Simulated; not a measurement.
Geometry relaxation, with input and output: Sr₂Ru (part 1 of 2)

The run: geometry relaxation of Sr₂Ru (I4₁/amd, 6 atoms in the cell). Method and program: DFT PBE, scalar-relativistic, plane waves, PAW, no spin polarisation.

The structure was built on a prototype by a generator; it need not be a known phase. It belongs to a series of runs on one base structure; here: random cell with space group I4_1/amd (No. 141). Figures and captions count atoms from 1; the log counts them from 0 in places.

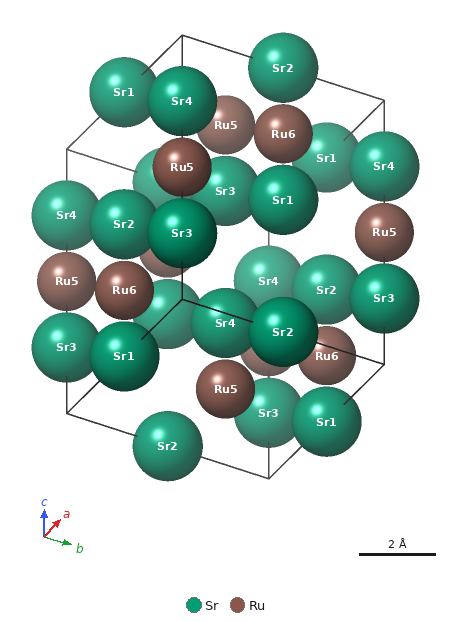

*The input geometry (spheres-only view of the cell 2 times as large as that of the calculation, set on its symmetry axes, seen at an oblique angle; bonded neighbours outside the cell are drawn too; atoms are numbered from 1 in the order of the input).*

## Key numbers

```csv
quantity,value
outcome,converged
space group (tolerance 0.01 Å),I4₁/amd (141)
electrons treated,72
free energy,−25930.7403 eV
Fermi energy,7.588 eV
gap on the k-point mesh,none (metallic)
pressure,0.12 GPa
final volume,212.77 Å³
largest force (length of the vector) at the end,0.001 eV/Å
final cell,"a = 7.373 Å, b = 7.373 Å, c = 7.373 Å, α = 132.65°, β = 132.65°, γ = 69.20°"
hardware,"1 thread of Arm Neoverse N1, 24 GiB of memory available, shared host"
wall time,2.4 min
peak memory,0.49 GiB
```

## The input
```yaml
crystal:
  lattice:
    - [-3.1012552037, 3.1012552037, 4.264953913]
    - [3.1012552037, -3.1012552037, 4.264953913]
    - [3.1012552037, 3.1012552037, -4.264953913]
  atoms:
    - { symbol: Sr, position: [0.0, 0.5, 0.5] }
    - { symbol: Sr, position: [0.5, 0.0, 0.5] }
    - { symbol: Sr, position: [0.25, 0.25, 0.0] }
    - { symbol: Sr, position: [0.75, 0.75, 0.0] }
    - { symbol: Ru, position: [0.5, 0.5, 0.0] }
    - { symbol: Ru, position: [0.25, 0.75, 0.5] }
basis:
  ecutwfc: 420
kpoints:
  mp_grid: { grid: [4, 4, 4] }
hamiltonian:
  xc: pbe
scf:
  occupations: { method: gaussian, width: 0.1 }
  lower_state_search: "off"
output:
  forces: true
  stress: true
  eigenvalues: true
relax:
  adjacent_minimum: "off"
  f_tol: 0.04
  max_steps: 70
  cell: { stress_tol: 0.4 }
```

Run as:
```bash
dft run input.yaml --threads 1 --pin off --max-ram 2560MiB --backend cpu --events-out ev --progress --plain --runs-dir out
```

## What the program printed
```
Engine: dft, aarch64-unknown-linux-gnu
Pseudopotentials: kind: paw
Pseudopotential: Sr, paw, valence charge 10, recommended cutoff 420 eV (normal), Sr.paw
Pseudopotential: Ru, paw, valence charge 16, recommended cutoff 420 eV (normal), Ru.paw
Functional definition: PBE
  parameter kappa = 0.804
  parameter beta = 0.06672455060314922
  exchange = pbe_x(kappa = kappa, mu = beta*pi^2/3)
  correlation = pbe_c(beta = beta)
Crystal: 6 atoms, lattice volume = 164.078 Å³
Basis set: ecut = 420 eV, 3183 PW (Γ), exchange–correlation on 90×90×90 points (8 copies of the dense FFT grid, shifted against one another)
Bands: 44, of which v1, the nominal top of the filled ones, is band 36 counted from 1 (35 counted from 0)
Symmetry: 16 space group operations
Space group: I41/amd (ITA 141), of the structure as read, at distance tolerance 5.5e-5 Å
k-points: 13 of 64
Non-local potential: Sr, projectors of the file, l = 0: 3, l = 1: 2, l = 2: 2
Non-local potential: Ru, projectors of the file, l = 0: 3, l = 1: 2, l = 2: 2, l = 3: 1
PAW form: soft (Blöchl's): semilocal exchange-correlation on the pseudo side does not see the compensation charge
PAW one-centre angular grid: Sr, 110 points (default); XC on 64 Gauss nodes
PAW one-centre angular grid: Ru, 590 points (default); XC on 64 Gauss nodes
Initial density: superposition of atomic densities (neutral atoms: chi_scale 0, normalization atom), corrected by the library's trained network
Initial wavefunctions: pseudopotential atomic-orbital guess
Functional: x = pbe(κ = 0.804, μ = 0.2195149727645171), c = pbe(β = 0.06672455060314922)
SCF iter   1: F=—  HF=-25924.576396 eV  |F-HF|=—  |Δ(HF+E_count)|=         —  Δρ=2.07e-2  dr2=1.32e0  ethr=1.77e-3  ⟨swp⟩=11.8  Hψ=3392  notcnv=0
preconditioner: auto → Kerker (q_TF=auto, 2.378 Å⁻¹)  [metal: Δε(μ)=0.042 eV  Ē_g=11.142 eV  σ=0.100 eV  W_gap=0.23  n_scr=26 (ndim 8)  ℏωp=20.1 eV  f_vac=0.000  D(μ)=8.47/eV (n_scr^D=64)]
SCF iter   2: F=—  HF=-25924.468718 eV  |F-HF|=—  |Δ(HF+E_count)|=   1.08e-1  Δρ=9.26e-3  dr2=2.97e-1  ethr=1.77e-3  ⟨swp⟩=1.5  Hψ=686  notcnv=0  defer=1
SCF iter   3: F=—  HF=-25924.431814 eV  |F-HF|=—  |Δ(HF+E_count)|=   3.69e-2  Δρ=2.15e-3  dr2=2.49e-2  ethr=4.13e-4  ⟨swp⟩=1.9  Hψ=641  notcnv=0  defer=12
SCF iter   4: F=—  HF=-25924.428848 eV  |F-HF|=—  |Δ(HF+E_count)|=   2.97e-3  Δρ=5.47e-4  dr2=1.22e-3  ethr=3.46e-5  ⟨swp⟩=2.1  Hψ=713  notcnv=0  defer=12
SCF iter   5: F=—  HF=-25924.428696 eV  |F-HF|=—  |Δ(HF+E_count)|=   1.52e-4  Δρ=1.62e-4  dr2=7.53e-5  ethr=1.69e-6  ⟨swp⟩=2.1  Hψ=1007  notcnv=0  defer=12
SCF iter   6: F=—  HF=-25924.428924 eV  |F-HF|=—  |Δ(HF+E_count)|=   2.29e-4  Δρ=4.64e-5  dr2=3.45e-6  ethr=1.05e-7  ⟨swp⟩=2.0  Hψ=872  notcnv=0  defer=26
SCF iter   7: F=—  HF=-25924.428925 eV  |F-HF|=—  |Δ(HF+E_count)|=   6.09e-7  Δρ=1.23e-5  dr2=3.05e-7  ethr=4.79e-9  ⟨swp⟩=2.2  Hψ=829  notcnv=0  defer=27
SCF iter   8: F=-25924.428925 eV  HF=-25924.428925 eV  |F-HF|=8.03e-9  |Δ(HF+E_count)|=   6.76e-8  Δρ=2.84e-6  dr2=1.52e-8  ethr=1.39e-10  ⟨swp⟩=12.1  Hψ=2699  notcnv=0
SCF 1 converged in 8 iterations: F = -25924.428925 eV  dr2 = 1.52e-8
  greatest PAW one-centre occupation: 1.005 electrons in one spin orbital (limit 2), on the Ru atom at site 5 (counted from 0), in its partial waves of l = 1
relax step   1: F+E_penalty+E_count = -25924.42892494 eV  Δ(F+E_penalty+E_count) = +0.000e0 eV  max|allowed force component| = 5.348e0 eV/Å  Δτ_max = 0.0000 Å  P = +20.097 GPa  Ω = 164.078 Å³  (8 SCF iters, dr2 threshold 1.00e-7 eV, accepted)
Crystal: 6 atoms, lattice volume = 178.173 Å³
Basis set: ecut = 420 eV, 3479 PW (Γ), exchange–correlation on 90×90×90 points (8 copies of the dense FFT grid, shifted against one another)
Initial density: handed on by an earlier stage of this run
Initial wavefunctions: those handed on with the density
SCF iter   1: F=—  HF=-25928.437976 eV  |F-HF|=—  |Δ(HF+E_count)|=         —  Δρ=3.18e-2  dr2=4.16e0  ethr=3.10e-3  ⟨swp⟩=9.0  Hψ=2743  notcnv=0
preconditioner: auto → Kerker (q_TF=auto, 2.346 Å⁻¹)  [metal: Δε(μ)=0.073 eV  Ē_g=10.747 eV  σ=0.100 eV  W_gap=0.39  n_scr=50 (ndim 8)  ℏωp=19.3 eV  f_vac=0.000  D(μ)=5.00/eV (n_scr^D=26)]
SCF iter   2: F=—  HF=-25928.166283 eV  |F-HF|=—  |Δ(HF+E_count)|=   2.72e-1  Δρ=1.33e-2  dr2=8.10e-1  ethr=3.10e-3  ⟨swp⟩=1.2  Hψ=678  notcnv=0  defer=2
SCF iter   3: F=—  HF=-25928.095740 eV  |F-HF|=—  |Δ(HF+E_count)|=   7.05e-2  Δρ=2.31e-3  dr2=2.50e-2  ethr=1.12e-3  ⟨swp⟩=2.0  Hψ=764  notcnv=0  defer=14
SCF iter   4: F=—  HF=-25928.093874 eV  |F-HF|=—  |Δ(HF+E_count)|=   1.87e-3  Δρ=4.16e-4  dr2=2.65e-4  ethr=3.47e-5  ⟨swp⟩=2.0  Hψ=745  notcnv=0  defer=17
SCF iter   5: F=—  HF=-25928.094213 eV  |F-HF|=—  |Δ(HF+E_count)|=   3.39e-4  Δρ=1.09e-4  dr2=3.02e-5  ethr=3.68e-7  ⟨swp⟩=2.2  Hψ=1006  notcnv=0  defer=24
SCF iter   6: F=—  HF=-25928.094220 eV  |F-HF|=—  |Δ(HF+E_count)|=   7.12e-6  Δρ=3.40e-5  dr2=3.46e-6  ethr=4.20e-8  ⟨swp⟩=2.2  Hψ=821  notcnv=0  defer=24
SCF iter   7: F=-25928.094220 eV  HF=-25928.094220 eV  |F-HF|=1.73e-7  |Δ(HF+E_count)|=   7.66e-9  Δρ=9.59e-6  dr2=4.20e-7  ethr=8.33e-10  ⟨swp⟩=11.8  Hψ=2804  notcnv=0
SCF 2 converged in 7 iterations: F = -25928.094220 eV  dr2 = 4.20e-7
[... from here on the iterations of each SCF are left out, up to the last one ...]
relax step   2: F+E_penalty+E_count = -25928.09422019 eV  Δ(F+E_penalty+E_count) = -3.665e0 eV  max|allowed force component| = 2.232e0 eV/Å  Δτ_max = 0.1168 Å  P = +8.777 GPa  Ω = 178.173 Å³  energy of the carried Pulay correction = -1.905e-3 eV  (7 SCF iters, dr2 threshold 6.00e-7 eV, accepted)
Crystal: 6 atoms, lattice volume = 185.838 Å³
Basis set: ecut = 420 eV, 3623 PW (Γ), exchange–correlation on 90×90×90 points (8 copies of the dense FFT grid, shifted against one another)
preconditioner: auto → Kerker (q_TF=auto, 2.329 Å⁻¹)  [metal: Δε(μ)=0.009 eV  Ē_g=10.619 eV  σ=0.100 eV  W_gap=0.05  n_scr=50 (ndim 8)  ℏωp=18.9 eV  f_vac=0.000  D(μ)=7.00/eV (n_scr^D=58)]
SCF 3 converged in 7 iterations: F = -25929.363529 eV  dr2 = 1.15e-7
relax step   3: F+E_penalty+E_count = -25929.36352897 eV  Δ(F+E_penalty+E_count) = -1.269e0 eV  max|allowed force component| = 8.888e-1 eV/Å  Δτ_max = 0.0586 Å  P = +4.162 GPa  Ω = 185.838 Å³  energy of the carried Pulay correction = -2.877e-3 eV  (7 SCF iters, dr2 threshold 6.00e-7 eV, accepted)
Crystal: 6 atoms, lattice volume = 191.561 Å³
Basis set: ecut = 420 eV, 3785 PW (Γ), exchange–correlation on 90×90×90 points (8 copies of the dense FFT grid, shifted against one another)
preconditioner: auto → Kerker (q_TF=auto, 2.318 Å⁻¹)  [metal: Δε(μ)=0.027 eV  Ē_g=10.587 eV  σ=0.100 eV  W_gap=0.15  n_scr=34 (ndim 8)  ℏωp=18.6 eV  f_vac=0.000  D(μ)=7.26/eV (n_scr^D=60)]
SCF 4 converged in 6 iterations: F = -25929.877905 eV  dr2 = 5.88e-7
relax step   4: F+E_penalty+E_count = -25929.87790463 eV  Δ(F+E_penalty+E_count) = -5.144e-1 eV  max|allowed force component| = 2.759e-1 eV/Å  Δτ_max = 0.0142 Å  P = +1.896 GPa  Ω = 191.561 Å³  energy of the carried Pulay correction = -3.576e-3 eV  (6 SCF iters, dr2 threshold 6.00e-7 eV, accepted)
Crystal: 6 atoms, lattice volume = 195.921 Å³
Basis set: ecut = 420 eV, 3849 PW (Γ), exchange–correlation on 90×90×90 points (8 copies of the dense FFT grid, shifted against one another)
preconditioner: auto → Kerker (q_TF=auto, 2.309 Å⁻¹)  [metal: Δε(μ)=0.008 eV  Ē_g=10.586 eV  σ=0.100 eV  W_gap=0.05  n_scr=34 (ndim 8)  ℏωp=18.4 eV  f_vac=0.000  D(μ)=7.04/eV (n_scr^D=60)]
SCF 5 converged in 7 iterations: F = -25930.136207 eV  dr2 = 9.53e-8
relax step   5: F+E_penalty+E_count = -25930.13620749 eV  Δ(F+E_penalty+E_count) = -2.583e-1 eV  max|allowed force component| = 4.927e-2 eV/Å  Δτ_max = 0.0239 Å  P = +0.722 GPa  Ω = 195.921 Å³  energy of the carried Pulay correction = -4.093e-3 eV  (7 SCF iters, dr2 threshold 6.00e-7 eV, accepted)
Crystal: 6 atoms, lattice volume = 193.345 Å³
Basis set: ecut = 420 eV, 3809 PW (Γ), exchange–correlation on 90×90×90 points (8 copies of the dense FFT grid, shifted against one another)
preconditioner: auto → Kerker (q_TF=auto, 2.314 Å⁻¹)  [metal: Δε(μ)=0.064 eV  Ē_g=10.631 eV  σ=0.100 eV  W_gap=0.35  n_scr=34 (ndim 8)  ℏωp=18.5 eV  f_vac=0.000  D(μ)=6.49/eV (n_scr^D=60)]
SCF 6 converged in 7 iterations: F = -25930.294707 eV  dr2 = 1.69e-7
relax step   6: F+E_penalty+E_count = -25930.29470706 eV  Δ(F+E_penalty+E_count) = -1.585e-1 eV  max|allowed force component| = 2.377e-2 eV/Å  Δτ_max = 0.0472 Å  P = +0.833 GPa  Ω = 193.345 Å³  energy of the carried Pulay correction = -3.789e-3 eV  (7 SCF iters, dr2 threshold 6.00e-7 eV, accepted)
Crystal: 6 atoms, lattice volume = 197.435 Å³
Basis set: ecut = 420 eV, 3843 PW (Γ), exchange–correlation on 90×90×90 points (8 copies of the dense FFT grid, shifted against one another)
preconditioner: auto → Resta (q_TF=auto, 2.306 Å⁻¹)  ε∞=4.0  [insulator: Δε(μ)=0.105 eV  Ē_g=10.640 eV  σ=0.100 eV  W_gap=0.54  n_scr=36 (ndim 8)  ℏωp=18.3 eV  f_vac=0.000  D(μ)=5.04/eV (n_scr^D=34)  ε∞_Penn≈4.0]
preconditioner: auto → Kerker (q_TF=auto, 2.306 Å⁻¹)  [metal: Δε(μ)=0.060 eV  Ē_g=10.617 eV  σ=0.100 eV  W_gap=0.33  n_scr=36 (ndim 8)  ℏωp=18.3 eV  f_vac=0.000  D(μ)=6.41/eV (n_scr^D=60)]
SCF 7 converged in 7 iterations: F = -25930.316520 eV  dr2 = 4.36e-7
relax step   7: F+E_penalty+E_count = -25930.31652011 eV  Δ(F+E_penalty+E_count) = -2.181e-2 eV  max|allowed force component| = 8.318e-2 eV/Å  Δτ_max = 0.0545 Å  P = +0.066 GPa  Ω = 197.435 Å³  energy of the carried Pulay correction = -4.270e-3 eV  (7 SCF iters, dr2 threshold 6.00e-7 eV, accepted)
Crystal: 6 atoms, lattice volume = 197.128 Å³
eigensolver tolerance schedule calibrated: the retry pair's looser diagonalisation under-reported the residual by θ = 0.11 (0.11/decade); ethr = c·dr2/N_el runs at the constant in force after the calibration composes with the one it found (an armed cap, an earlier calibration), c = 8.8e-2
preconditioner: auto → Kerker (q_TF=auto, 2.307 Å⁻¹)  [metal: Δε(μ)=0.011 eV  Ē_g=10.557 eV  σ=0.100 eV  W_gap=0.06  n_scr=34 (ndim 8)  ℏωp=18.3 eV  f_vac=0.000  D(μ)=9.38/eV (n_scr^D=84)]
SCF 8 converged in 7 iterations: F = -25930.321681 eV  dr2 = 8.05e-8
relax step   8: F+E_penalty+E_count = -25930.32168056 eV  Δ(F+E_penalty+E_count) = -5.160e-3 eV  max|allowed force component| = 3.257e-2 eV/Å  Δτ_max = 0.0310 Å  P = -0.107 GPa  Ω = 197.128 Å³  energy of the carried Pulay correction = -4.235e-3 eV  (7 SCF iters, dr2 threshold 4.32e-7 eV, accepted)
Basis set: ecut = 420 eV, 3843 PW (Γ), exchange–correlation on 96×96×96 points (8 copies of the dense FFT grid, shifted against one another)
Initial wavefunctions: pseudopotential atomic-orbital guess (no wavefunctions were taken with the density)
preconditioner: auto → Kerker (q_TF=auto, 2.307 Å⁻¹)  [metal: Δε(μ)=0.013 eV  Ē_g=10.594 eV  σ=0.100 eV  W_gap=0.07  n_scr=34 (ndim 8)  ℏωp=18.3 eV  f_vac=0.000  D(μ)=8.09/eV (n_scr^D=60)]
SCF 9 converged in 7 iterations: F = -25930.513581 eV  dr2 = 2.69e-9
relax step   9: F+E_penalty+E_count = -25930.51358078 eV  Δ(F+E_penalty+E_count) = -1.919e-1 eV  max|allowed force component| = 2.078e-3 eV/Å  Δτ_max = 0.0000 Å  P = +1.202 GPa  Ω = 197.128 Å³  stress off target by 3.23e0 GPa  SCF on the basis re-selected at this cell (its energy is not comparable with the rows above)  (7 SCF iters)
basis re-selected at this cell: Δ(F+E_penalty+E_count) = -1.919e-1 eV, ΔP = +1.309 GPa vs the last step (what re-selecting the basis moved, of the pressure what is left beyond the Pulay correction that the steps carried, after the strain that the cell walked since its last selection, with what the two solves' SCF thresholds leave and, on support functions, any second-order correction that the steps lacked; it is no measure of the basis error at this ecutwfc). The dense FFT grid was sized anew with the basis: this SCF ran on 48×48×48 points, the steps before it on 45×45×45, so part of this shift can come from that change (see relax.cell in the input reference). This SCF's stress stands 3.23e0 GPa from its target on what of the cell is left free (relax.cell.stress_tol is 4.00e-1 GPa) and its largest allowed force component is 2.08e-3 eV/Å (relax.f_tol is 4.00e-2 eV/Å): not within both, so this SCF does not close the relaxation
Crystal: 6 atoms, lattice volume = 202.018 Å³
Basis set: ecut = 420 eV, 3927 PW (Γ), exchange–correlation on 96×96×96 points (8 copies of the dense FFT grid, shifted against one another)
preconditioner: auto → Kerker (q_TF=auto, 2.297 Å⁻¹)  [metal: Δε(μ)=0.083 eV  Ē_g=10.618 eV  σ=0.100 eV  W_gap=0.44  n_scr=36 (ndim 8)  ℏωp=18.1 eV  f_vac=0.000  D(μ)=6.07/eV (n_scr^D=36)]
SCF 10 converged in 8 iterations: F = -25930.637968 eV  dr2 = 4.07e-8
relax step  10: F+E_penalty+E_count = -25930.63796840 eV  Δ(F+E_penalty+E_count) = -1.244e-1 eV  max|allowed force component| = 4.263e-3 eV/Å  Δτ_max = 0.0473 Å  P = +0.817 GPa  Ω = 202.018 Å³  energy of the carried Pulay correction = -3.549e-4 eV  (8 SCF iters, dr2 threshold 6.00e-7 eV, accepted)
Crystal: 6 atoms, lattice volume = 207.951 Å³
Basis set: ecut = 420 eV, 4015 PW (Γ), exchange–correlation on 96×96×96 points (8 copies of the dense FFT grid, shifted against one another)
preconditioner: auto → Kerker (q_TF=auto, 2.286 Å⁻¹)  [metal: Δε(μ)=0.090 eV  Ē_g=10.599 eV  σ=0.100 eV  W_gap=0.46  n_scr=36 (ndim 8)  ℏωp=17.8 eV  f_vac=0.000  D(μ)=6.12/eV (n_scr^D=36)]
SCF 11 converged in 8 iterations: F = -25930.710167 eV  dr2 = 2.43e-8
relax step  11: F+E_penalty+E_count = -25930.71016734 eV  Δ(F+E_penalty+E_count) = -7.220e-2 eV  max|allowed force component| = 9.083e-3 eV/Å  Δτ_max = 0.0457 Å  P = +0.351 GPa  Ω = 207.951 Å³  energy of the carried Pulay correction = -9.541e-4 eV  (8 SCF iters, dr2 threshold 6.00e-7 eV, accepted)
Crystal: 6 atoms, lattice volume = 212.768 Å³
Basis set: ecut = 420 eV, 4173 PW (Γ), exchange–correlation on 96×96×96 points (8 copies of the dense FFT grid, shifted against one another)
preconditioner: auto → Kerker (q_TF=auto, 2.278 Å⁻¹)  [metal: Δε(μ)=0.021 eV  Ē_g=10.592 eV  σ=0.100 eV  W_gap=0.12  n_scr=36 (ndim 8)  ℏωp=17.6 eV  f_vac=0.000  D(μ)=6.00/eV (n_scr^D=36)]
SCF 12 converged in 7 iterations: F = -25930.735935 eV  dr2 = 5.08e-7
relax step  12: F+E_penalty+E_count = -25930.73593451 eV  Δ(F+E_penalty+E_count) = -2.577e-2 eV  max|allowed force component| = 2.570e-3 eV/Å  Δτ_max = 0.0479 Å  P = +0.087 GPa  Ω = 212.768 Å³  energy of the carried Pulay correction = -1.606e-3 eV  (7 SCF iters, dr2 threshold 6.00e-7 eV, accepted)
Basis set: ecut = 420 eV, 4173 PW (Γ), exchange–correlation on 100×100×100 points (8 copies of the dense FFT grid, shifted against one another)
iter 1 solved again at ethr=3.79e-6 eV; its pass at ethr=3.10e-3 eV (dr2=2.73e-3 eV) is discarded
SCF iter   1: F=—  HF=-25930.739045 eV  |F-HF|=—  |Δ(HF+E_count)|=         —  Δρ=3.56e-4  dr2=1.89e-5  ethr=3.79e-6  ⟨swp⟩=3.1  Hψ=4169  notcnv=0
eigensolver tolerance schedule: the retry pair's looser diagonalisation over-reported the residual by 143.16 of it (diagonalisation noise at 0.21 of the residual, at the tolerance the schedule requests for it); recorded, not acted on — ethr = c·dr2/N_el stays at c = 1.0e-1
preconditioner: auto → Kerker (q_TF=auto, 2.278 Å⁻¹)  [metal: Δε(μ)=0.010 eV  Ē_g=10.548 eV  σ=0.100 eV  W_gap=0.06  n_scr=36 (ndim 8)  ℏωp=17.6 eV  f_vac=0.000  D(μ)=8.90/eV (n_scr^D=68)]
SCF iter   2: F=—  HF=-25930.739946 eV  |F-HF|=—  |Δ(HF+E_count)|=   9.01e-4  Δρ=1.82e-4  dr2=4.52e-6  ethr=2.63e-8  ⟨swp⟩=2.0  Hψ=1039  notcnv=0
SCF iter   3: F=—  HF=-25930.740330 eV  |F-HF|=—  |Δ(HF+E_count)|=   3.83e-4  Δρ=4.83e-5  dr2=7.13e-7  ethr=6.28e-9  ⟨swp⟩=2.1  Hψ=681  notcnv=0
SCF iter   4: F=—  HF=-25930.740349 eV  |F-HF|=—  |Δ(HF+E_count)|=   1.93e-5  Δρ=9.40e-6  dr2=5.62e-8  ethr=9.91e-10  ⟨swp⟩=2.0  Hψ=698  notcnv=0
SCF iter   5: F=—  HF=-25930.740349 eV  |F-HF|=—  |Δ(HF+E_count)|=   5.99e-7  Δρ=1.82e-6  dr2=1.12e-8  ethr=7.80e-11  ⟨swp⟩=2.3  Hψ=842  notcnv=0
SCF iter   6: F=-25930.740349 eV  HF=-25930.740349 eV  |F-HF|=3.57e-10  |Δ(HF+E_count)|=   6.46e-9  Δρ=6.85e-7  dr2=1.16e-9  ethr=5.33e-12  ⟨swp⟩=7.2  Hψ=2456  notcnv=0
SCF 13 converged in 6 iterations: F = -25930.740349 eV  dr2 = 1.16e-9
relax step  13: F+E_penalty+E_count = -25930.74034939 eV  Δ(F+E_penalty+E_count) = -4.415e-3 eV  max|allowed force component| = 1.416e-3 eV/Å  Δτ_max = 0.0000 Å  P = +0.117 GPa  Ω = 212.768 Å³  stress off target by 2.28e-1 GPa  SCF on the basis re-selected at this cell (its energy is not comparable with the rows above)  (6 SCF iters)
```

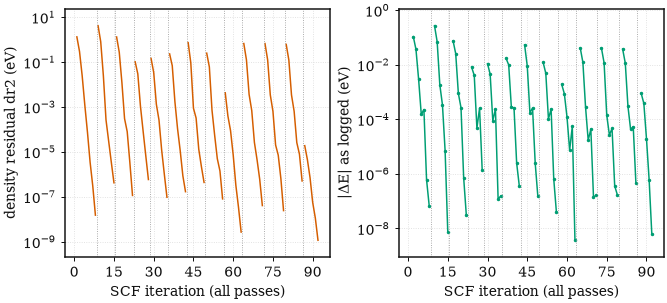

*Convergence of the self-consistent field: density residual dr2 and size of the energy change against the SCF iteration. The dotted lines part the SCF passes of the relaxation: geometry steps, rejected trials and re-solves on a re-selected basis.*

The 13 passes take 6 to 8 iterations each, 92 in all.
